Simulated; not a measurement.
The calculation's input:

```
crystal:
  periodic: [false, false, false]
  atoms:
    - {symbol: Si, position_ang: [0.041056, -0.725421, -0.403278]}
    - {symbol: S, position_ang: [0.283081, -2.668413, 1.107830]}
    - {symbol: O, position_ang: [-0.459030, 0.756191, -0.946339]}
    - {symbol: C, position_ang: [0.108237, 1.970129, -0.522499]}
    - {symbol: H, position_ang: [1.517675, -0.725211, -0.473505]}
    - {symbol: H, position_ang: [-0.861327, -1.528839, -1.245972]}
    - {symbol: H, position_ang: [-0.094138, -0.971818, 1.382764]}
    - {symbol: H, position_ang: [-0.270985, -0.070389, 1.167059]}
    - {symbol: H, position_ang: [-1.027664, -2.957375, 1.167693]}
    - {symbol: H, position_ang: [1.176513, 2.022840, -0.763408]}
    - {symbol: H, position_ang: [-0.405743, 2.787441, -1.030728]}
    - {symbol: H, position_ang: [-0.007775, 2.110866, 0.560383]}
basis:
  gaussian: {orbitals: def2-TZVPP}
hamiltonian: {xc: pbe0, dispersion: d4}
output: {orbitals: {seedname: orbitals}}
```

Command:

```sh
dft run in.yaml --threads 4 --pin off --events-out ev --progress --plain --max-ram 9574MiB
```

A transition-state structure; geometry: PBE0-D4/def2-TZVP.

Theory: RKS PBE0-D4/def2-TZVPP.

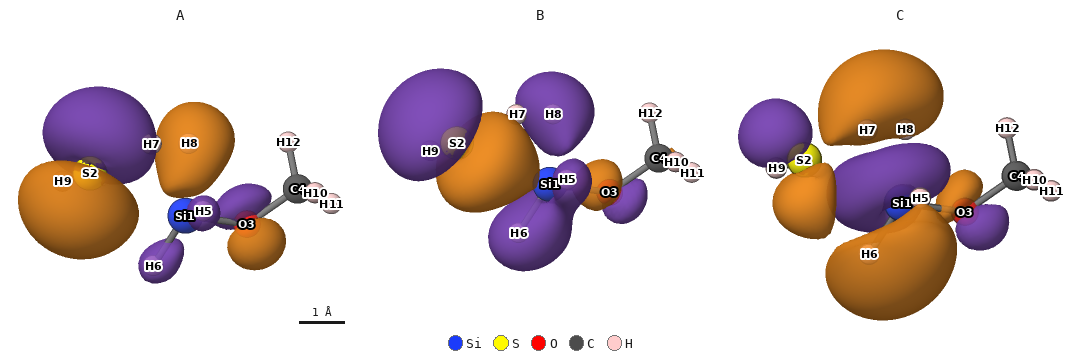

CH₅OSi···HS···H···H. Three frontier orbitals at ±0.08 Å⁻³ᐟ² (orange and purple are the two phases), in no order.

Question: Order the three orbitals by energy and name them.

Answer: B is the HOMO−1 (−7.54 eV). Its weight (Hirshfeld) is mainly on S2 (about 60 %), Si1 (about 15 %) and H8 (about 5 %). A is the HOMO (−7.10 eV). Its weight (Hirshfeld) is mainly on S2 (about 70 %), H8 (about 10 %) and O3 (about 5 %); largely a lone pair of S2. C is the LUMO (−0.48 eV). It lies mainly on Si1 (about 45 %), S2 (about 15 %), H7 (about 10 %), H8 (about 10 %) and H6 (about 10 %).

Question: What is the HOMO–LUMO gap?

Answer: 6.62 eV between the orbital energies.

Run time: a run of the PBE0-D4/def2-TZVPP calculation behind this (12 atoms in its input) took 3.7 s of wall time on 4 threads of Arm Neoverse V1. The host was shared, and the program was a development build.
